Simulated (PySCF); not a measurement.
**CH3Cl (chloromethane): levels of theory compared**

Aim: a comparison of 6 runs (B2PLYP/def2-TZVPP, BLYP/def2-TZVPP, M06-2X/def2-TZVPP, PBE/def2-TZVPP, SVWN5/def2-TZVPP, wB97M-V/def2-TZVPP) of CH3Cl (chloromethane). Input form: a Python script.

The calculation is run with PySCF 2.14.0.

2 further runs of the same task are left out: 2 set aside as unsound or not needed. Runs told in other sessions of the task aren't counted.

## (1) The structure to begin with

The species is CH3Cl (5 atoms), meant as a singlet with charge 0. SMILES: `CCl`. The coordinates come from a PBE0-D4/def2-TZVP relaxation.

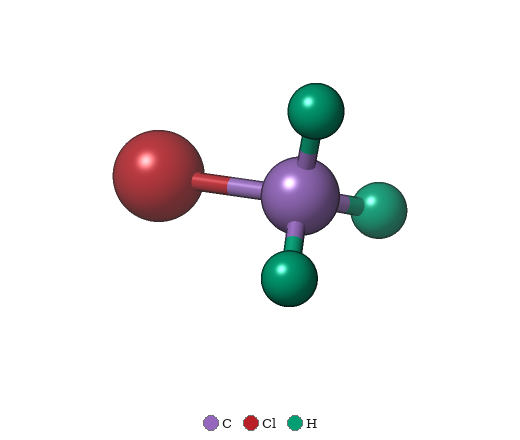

The structure, seen from a chosen angle (carbon purple, chlorine red, hydrogen teal).

## (2) A single-point energy at B2PLYP/def2-TZVPP (run 1)

input.xyz

```xyz
5

C     -0.120900     0.010000     0.051300
Cl     1.469400    -0.290800    -0.672500
H     -0.284800    -0.715400     0.844700
H     -0.880000    -0.097100    -0.720100
H     -0.133800     1.019700     0.455100
```

run.py

```python
from pyscf import gto, dft, mp

mol = gto.M(
    atom='input.xyz',
    charge=0,
    max_memory=1860,
    verbose=3,
    basis='def2-tzvpp',
    spin=0,
)

mf = dft.RKS(mol)
mf.xc = '0.53*HF + 0.47*B88, 0.73*LYP'
mf.grids.level = 5
mf.conv_tol = 1e-10
mf.kernel()
if not mf.converged:
    mf = mf.newton().run(mf.mo_coeff, mf.mo_occ)

pt = mp.MP2(mf, frozen=6).run()
e_final = mf.e_tot + 0.27 * pt.e_corr
print('PT2 part  %.8f' % (0.27 * pt.e_corr))
print('E = %.10f Eh' % e_final)
```

The run is started by

```bash
OMP_NUM_THREADS=1 python run.py
```

The log of the run:

```text
converged SCF energy = -499.846235735135
E(RMP2) = -500.297539458996  E_corr = -0.451303723861472
E(SCS-RMP2) = -500.297933490749  E_corr = -0.451697755613662
PT2 part  -0.12185201
E = -499.9680877406 Eh
```

It took 13 s on 1 thread of Arm Neoverse V2, shared host; peak memory 0.6 GiB.

## (3) The energy at BLYP/def2-TZVPP (run 2)

job.py

```python
from pyscf import gto, dft

mol = gto.Mole()
mol.atom = '''
C   -0.120900   0.010000   0.051300
Cl   1.469400  -0.290800  -0.672500
H   -0.284800  -0.715400   0.844700
H   -0.880000  -0.097100  -0.720100
H   -0.133800   1.019700   0.455100
'''
mol.verbose = 3
mol.max_memory = 1860
mol.basis = 'def2-tzvpp'
mol.spin = 0
mol.build()

mf = dft.RKS(mol, xc='blyp')
mf.grids.level = 5
mf.conv_tol = 1e-10
mf.kernel()
if not mf.converged:
    mf = mf.newton().run(mf.mo_coeff, mf.mo_occ)

e_final = mf.e_tot
print(f'total energy: {e_final:.8f} hartree')
```

The run is started by

```bash
OMP_NUM_THREADS=1 python job.py
```

The log of the run:

```text
converged SCF energy = -500.110560045671
total energy: -500.11056005 hartree
```

It took 11 s on 1 thread of Arm Neoverse V2, shared host; peak memory 0.6 GiB.

Runs 3 to 5 aren't shown in full; the table further down has their settings and results.

## (4) A single-point energy at wB97M-V/def2-TZVPP (run 6)

calc.py

```python
# CCl
from pyscf import gto, dft

system = gto.Mole()
system.atom = '''
C     -0.120900     0.010000     0.051300
Cl     1.469400    -0.290800    -0.672500
H     -0.284800    -0.715400     0.844700
H     -0.880000    -0.097100    -0.720100
H     -0.133800     1.019700     0.455100
'''
system.max_memory = 1860
system.verbose = 3
system.basis = 'def2-tzvpp'
system.spin = 0
system.charge = 0
system.build()

calc0 = dft.RKS(system)
calc0.xc = 'wb97m-v'
calc0.grids.level = 5
calc0.conv_tol = 1e-10
calc0.nlcgrids.level = 1
calc0.kernel()
if not calc0.converged:
    calc0 = calc0.newton().run(calc0.mo_coeff, calc0.mo_occ)

e_tot = calc0.e_tot
print(f'total energy: {e_tot:.8f} hartree')
```

The run is started by

```bash
OMP_NUM_THREADS=1 python calc.py
```

The log of the run:

```text
converged SCF energy = -500.085949638783
total energy: -500.08594964 hartree
```

It took 47 s on 1 thread of Arm Neoverse V2, shared host; peak memory 0.66 GiB.

## (5) All runs side by side

| run | level | frozen core orbitals | nlc grid | energy (Eh) | dipole moment (D) | HOMO energy (eV) | LUMO energy (eV) | wall time |
| --- | --- | --- | --- | --- | --- | --- | --- | --- |
| 1 | B2PLYP/def2-TZVPP | 6 | – | -499.968088 | 1.97 | -9.67 | 2.02 | 13 s |
| 2 | BLYP/def2-TZVPP | – | – | -500.110560 | 1.81 | -6.84 | -0.18 | 11 s |
| 3 | M06-2X/def2-TZVPP | – | – | -500.099186 | 1.92 | -9.80 | 1.76 | 25 s |
| 4 | PBE/def2-TZVPP | – | – | -499.890821 | 1.82 | -6.98 | -0.24 | 11 s |
| 5 | SVWN5/def2-TZVPP | – | – | -498.264940 | 1.86 | -7.09 | -0.41 | 7.5 s |
| 6 | wB97M-V/def2-TZVPP | – | 1 | -500.085950 | 1.88 | -10.74 | 2.69 | 47 s |

## (6) Summary of results

```
            quantity          value
 run 6: total energy  -500.08595 Eh
run 6: dipole moment         1.88 D
  run 6: HOMO energy      -10.74 eV
  run 6: LUMO energy        2.69 eV
run 6: HOMO–LUMO gap       13.43 eV
```

**Reading.** The dipole moment (its size) runs from 1.81 D (BLYP/def2-TZVPP) to 1.97 D (B2PLYP/def2-TZVPP). A double hybrid's value is that of its SCF part. The HOMO–LUMO gap runs from 6.66 eV (BLYP/def2-TZVPP) to 13.43 eV (wB97M-V/def2-TZVPP). Totals of different functionals can't be ranked against each other. All runs together took 1.9 min, the longest 47 s.
